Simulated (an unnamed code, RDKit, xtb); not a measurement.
# Isomers of C2H11FSi3, a sample narrowed down, part 2 of 2

A sample of isomers of C2H11FSi3 is drawn. Aim: find which of them has the lowest free energy at 298.15 K, then its properties. The sample is small against all isomers, and the most stable one of this formula need not be in it.

xtb, the unnamed code and PySCF; isolated molecules. Earlier steps stand in the parts before.

**9. The final energy**

Each finalist gets a single point at CCSD(T)/def2-SVP + MP2/def2-TZVPP - MP2/def2-SVP.

c698b, CCSD(T)/def2-SVP:

Contents of input.yaml:

```yaml
crystal:
  periodic: [false, false, false]
  atoms:
    - {symbol: C, position_ang: [-1.908164, -1.397787, -0.528913]}
    - {symbol: C, position_ang: [0.792273, -0.379650, 0.631582]}
    - {symbol: F, position_ang: [-0.777540, -2.388275, 1.909860]}
    - {symbol: Si, position_ang: [-0.349607, -1.852795, 0.410257]}
    - {symbol: Si, position_ang: [-1.625425, -0.632569, -2.238529]}
    - {symbol: Si, position_ang: [0.045582, 1.101857, 1.548419]}
    - {symbol: H, position_ang: [0.355503, -2.993360, -0.269244]}
    - {symbol: H, position_ang: [-2.503490, -0.682662, 0.079472]}
    - {symbol: H, position_ang: [-2.526672, -2.313304, -0.650532]}
    - {symbol: H, position_ang: [-0.935215, 0.698869, -2.106625]}
    - {symbol: H, position_ang: [-0.752264, -1.529490, -3.075828]}
    - {symbol: H, position_ang: [-2.929789, -0.425745, -2.959084]}
    - {symbol: H, position_ang: [1.703159, -0.711941, 1.174818]}
    - {symbol: H, position_ang: [1.126226, -0.039873, -0.373973]}
    - {symbol: H, position_ang: [1.041852, 2.225906, 1.644139]}
    - {symbol: H, position_ang: [-0.373067, 0.703814, 2.936066]}
    - {symbol: H, position_ang: [-1.166956, 1.608927, 0.813020]}
basis:
  gaussian: {orbitals: def2-SVP}
correlation: {method: ccsd_t, frozen_orbitals: {Si: 5, F: 1, C: 1, H: 0}}
```

Command:

```bash
dft run input.yaml --threads 2 --pin off --max-ram 5220MiB --events-out events.jsonl --progress --plain --runs-dir runs
```

What it wrote, shortened:

```text
Warning: RAYON_NUM_THREADS=2 ignored (pool sized by the plan → 2); use --threads N
Functional definition: HF
  name "HF"
[...]
1483 factors; integrals over basis functions are off by at most 1.3e-3 eV
[...]
mean field -28518.82719002 eV, -1048.0475684779 hartree, gradient 1.0e-6 eV, S^2 0.000000; 0 other end points of the search recorded, 0 dependent functions left out
18 core orbitals not correlated: weight in the atoms' cores, before any rotation towards them, 1.000 or more for the frozen orbitals, at most 0.000 for the correlated occupied ones
reference -28518.82719002 eV, -1048.0475684779 hartree; 19, 19 occupied and 114, 114 virtual orbitals, 1483 factors
second order -21.11819016 eV of doubles, -0.00000000 eV of singles
cycle   1  -22.61389645 eV  change    -1.5e0 eV  update   1.1e-1
[...]
cycle   8  -23.40656180 eV  change    2.3e-5 eV  update   3.5e-5
perturbative correction -0.59552997 eV, -0.0218853228 hartree
Total energy: -28542.82928179 eV, -1048.9296290812 hartree
```

Run time: 41 s. Hardware: 2 threads of Intel Xeon at 2.70GHz, shared host; peak memory 1.2 GiB.

**10. c698b at MP2/def2-TZVPP**

Changes to input.yaml since step 9:

```diff
@@ -21,3 +21,3 @@
 basis:
-  gaussian: {orbitals: def2-SVP}
-correlation: {method: ccsd_t, frozen_orbitals: {Si: 5, F: 1, C: 1, H: 0}}
+  gaussian: {orbitals: def2-TZVPP}
+correlation: {method: mp2, frozen_orbitals: {Si: 5, F: 1, C: 1, H: 0}}
```

Command:

```bash
dft run input.yaml --threads 2 --pin off --max-ram 5220MiB --events-out events.jsonl --progress --plain --runs-dir runs
```

What it wrote:

```text
Warning: RAYON_NUM_THREADS=2 ignored (pool sized by the plan → 2); use --threads N
[... 2 set-up lines as earlier in the session ...]
  exchange = exact_x
  correlation = 0
2136 factors; integrals over basis functions are off by at most 1.1e-3 eV
mean field evaluation 1: about -28528.0783 eV, gradient 4.2e1 eV
mean field evaluation 2: about -28528.3796 eV, gradient 4.2e1 eV
mean field evaluation 4: about -28533.1148 eV, gradient 4.7e0 eV
mean field evaluation 8: about -28533.2020 eV, gradient 2.8e-1 eV
mean field -28533.20232358 eV, -1048.5758448924 hartree, gradient 7.5e-6 eV, S^2 0.000000; 0 other end points of the search recorded, 0 dependent functions left out
18 core orbitals not correlated: weight in the atoms' cores, before any rotation towards them, 1.000 or more for the frozen orbitals, at most 0.000 for the correlated occupied ones
reference -28533.20232358 eV, -1048.5758448924 hartree; 19, 19 occupied and 336, 336 virtual orbitals, 2136 factors
second order -26.76738529 eV of doubles, -0.00000000 eV of singles
Total energy: -28559.96970887 eV, -1049.5595281582 hartree
```

Wall time 21 s (2 threads of Intel Xeon at 2.70GHz, shared host); peak memory 1.4 GiB.

**11. c833d at CCSD(T)/def2-SVP**

Contents of input.yaml:

```yaml
crystal:
  periodic: [false, false, false]
  atoms:
    - {symbol: C, position_ang: [0.420931, 2.857325, -0.100779]}
    - {symbol: C, position_ang: [-0.839017, 0.039979, -0.627526]}
    - {symbol: F, position_ang: [1.295923, -0.086120, 1.302139]}
    - {symbol: Si, position_ang: [-1.118523, 1.784870, 0.100118]}
    - {symbol: Si, position_ang: [-1.080610, 0.039302, -2.510154]}
    - {symbol: Si, position_ang: [0.839248, -0.659401, -0.177873]}
    - {symbol: H, position_ang: [0.222533, 3.891634, 0.244908]}
    - {symbol: H, position_ang: [0.740754, 2.905283, -1.161293]}
    - {symbol: H, position_ang: [1.254037, 2.444678, 0.502765]}
    - {symbol: H, position_ang: [-2.285629, 2.412711, -0.622851]}
    - {symbol: H, position_ang: [-1.491030, 1.658225, 1.552025]}
    - {symbol: H, position_ang: [-1.615363, -0.629234, -0.194006]}
    - {symbol: H, position_ang: [-2.539166, 0.170587, -2.850009]}
    - {symbol: H, position_ang: [-0.328984, 1.191911, -3.119986]}
    - {symbol: H, position_ang: [-0.554054, -1.233260, -3.125128]}
    - {symbol: H, position_ang: [1.885051, -0.213434, -1.159894]}
    - {symbol: H, position_ang: [0.808163, -2.157419, -0.087904]}
basis:
  gaussian:
    orbitals: def2-SVP
correlation:
  method: ccsd_t
  frozen_orbitals: {Si: 5, F: 1, C: 1, H: 0}
```

Command:

```bash
dft run input.yaml --threads 2 --pin off --max-ram 5220MiB --events-out events.jsonl --progress --plain --runs-dir runs
```

What it wrote, shortened:

```text
Warning: RAYON_NUM_THREADS=2 ignored (pool sized by the plan → 2); use --threads N
[... 2 set-up lines as earlier in the session ...]
[...]
1485 factors; integrals over basis functions are off by at most 1.2e-3 eV
[...]
mean field -28518.78814032 eV, -1048.0461334280 hartree, gradient 1.3e-6 eV, S^2 0.000000; 0 other end points of the search recorded, 0 dependent functions left out
18 core orbitals not correlated: weight in the atoms' cores, before any rotation towards them, 1.000 or more for the frozen orbitals, at most 0.000 for the correlated occupied ones
reference -28518.78814032 eV, -1048.0461334280 hartree; 19, 19 occupied and 114, 114 virtual orbitals, 1485 factors
second order -21.19440347 eV of doubles, -0.00000000 eV of singles
cycle   1  -22.65983078 eV  change    -1.5e0 eV  update   1.1e-1
[...]
cycle   8  -23.45830147 eV  change    2.6e-5 eV  update   3.3e-5
perturbative correction -0.60684102 eV, -0.0223009962 hartree
Total energy: -28542.85328282 eV, -1048.9305111027 hartree
```

Wall time 39 s (2 threads of Intel Xeon at 2.70GHz, shared host); peak memory 1.2 GiB.

**12. Free energies and the winner**

Energies in kcal/mol from c698b; G adds the thermal terms to the CCSD(T)/def2-SVP + MP2/def2-TZVPP - MP2/def2-SVP energy. The columns left of the relaxed level are at the tight-binding geometries.

```csv
label,SMILES,spin,GFN2-xTB,HF/STO-3G,r2SCAN-D4/def2-SVP,PBE-D3(BJ)/def2-SVP,HF/def2-SVP,MP2/def2-SVP,CCSD(T)/def2-SVP + MP2/def2-TZVPP - MP2/def2-SVP,G,share at equilibrium,T1
c698b,F[SiH](C[SiH3])C[SiH3],singlet,0.0,0.0,0.0,0.0,0.0,0.0,0.0,0.0,51.1 %,0.011
c833d,C[SiH2][C@@H]([SiH3])[SiH2]F,singlet,-0.6,4.0,1.5,0.2,0.9,-0.9,-0.2,0.0,48.9 %,0.011
c623b,CC[Si@@H]([SiH3])[SiH2]F,singlet,7.8,9.7,18.8,11.5,19.1,18.7,19.8,21.4,< 0.1 %,0.011
```

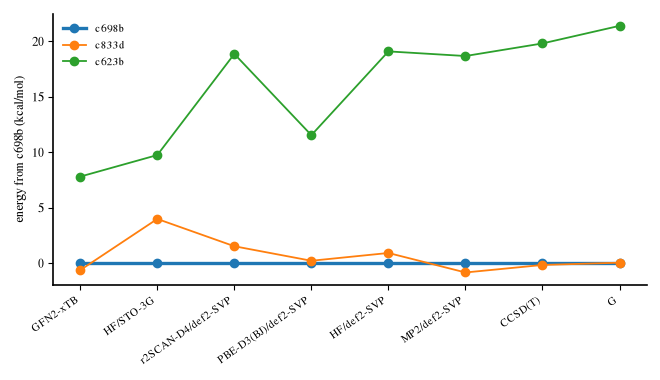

The finalists at each level, measured from c698b.

Lowest found: c698b, `F[SiH](C[SiH3])C[SiH3]`, a singlet. Bond lengths: C1–Si4 1.876 Å, C2–Si4 1.877 Å, F3–Si4 1.649 Å, C1–Si5 1.894 Å, C2–Si6 1.896 Å, Si4–H7 1.503 Å, C1–H8 1.112 Å, C1–H9 1.112 Å, Si5–H10 1.505 Å, Si5–H11 1.506 Å, Si5–H12 1.504 Å, C2–H13 1.111 Å, C2–H14 1.113 Å, Si6–H15 1.505 Å, Si6–H16 1.503 Å, Si6–H17 1.506 Å. Some angles: C1–Si4–C2 112.0°, C1–Si4–F3 108.6°, C2–Si4–F3 107.8°, Si4–C1–Si5 115.2°, Si4–C2–Si6 115.5°, C1–Si4–H7 110.3°, C2–Si4–H7 111.3°, F3–Si4–H7 106.6°, Si4–C1–H8 109.1°, Si4–C1–H9 108.5°.

```xyz
17

C    -1.9082   -1.3978   -0.5289
C     0.7923   -0.3796    0.6316
F    -0.7775   -2.3883    1.9099
Si   -0.3496   -1.8528    0.4103
Si   -1.6254   -0.6326   -2.2385
Si    0.0456    1.1019    1.5484
H     0.3555   -2.9934   -0.2692
H    -2.5035   -0.6827    0.0795
H    -2.5267   -2.3133   -0.6505
H    -0.9352    0.6989   -2.1066
H    -0.7523   -1.5295   -3.0758
H    -2.9298   -0.4257   -2.9591
H     1.7032   -0.7119    1.1748
H     1.1262   -0.0399   -0.3740
H     1.0419    2.2259    1.6441
H    -0.3731    0.7038    2.9361
H    -1.1670    1.6089    0.8130
```

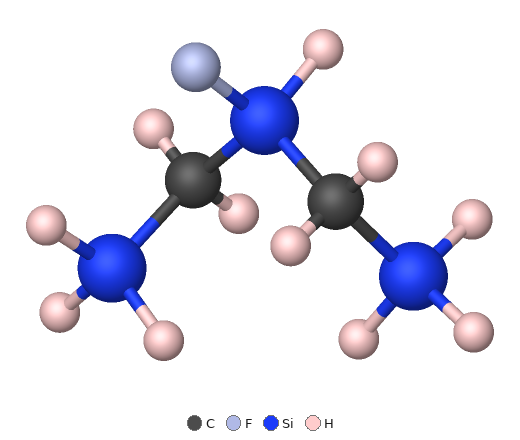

The lowest structure found, seen from a chosen angle (carbon dark grey, fluorine light blue, silicon blue, hydrogen pink).

**13. Summary of results**

What follows sums up all 2 parts.

```
                                 quantity                                                                     value
                   lowest structure found                                           F[SiH](C[SiH3])C[SiH3], singlet
                            next finalist           C[SiH2][C@@H]([SiH3])[SiH2]F, singlet, 0.0 kcal/mol higher in G
share at equilibrium, among the finalists                                                                    51.1 %
                                   funnel  31 starts, 31 minima at GFN2-xTB, 10 screening runs, 3 relaxed, 3 ranked
```

In words: The lowest structure found is `F[SiH](C[SiH3])C[SiH3]`. Its margin of 0.0 kcal/mol is inside the likely error of CCSD(T)/def2-SVP + MP2/def2-TZVPP - MP2/def2-SVP with harmonic terms (about 1.5 kcal/mol), so the order of the first two is not settled. The thermal terms turn the order: in electronic energy alone `C[SiH2][C@@H]([SiH3])[SiH2]F` is lowest. They come from GFN2-xTB, so the order rests on a rough term. With modes this soft, harmonic terms can't settle so small a difference. HF/STO-3G, r2SCAN-D4/def2-SVP, PBE-D3(BJ)/def2-SVP and HF/def2-SVP already put its bonding pattern lowest among the structures in one piece; GFN2-xTB favours the singlet F[SiH2]CC([SiH3])[SiH3] (c592b, not a finalist); MP2/def2-SVP favours the singlet C[SiH2][C@@H]([SiH3])[SiH2]F. 7 minima inside the window were never screened. The search is not exhaustive (a finite list of starts, one conformer a finalist), so a lower isomer can't be ruled out. Only 8 drawn patterns were tried, so whole families of isomers are missing, and the result ranks this sample alone.
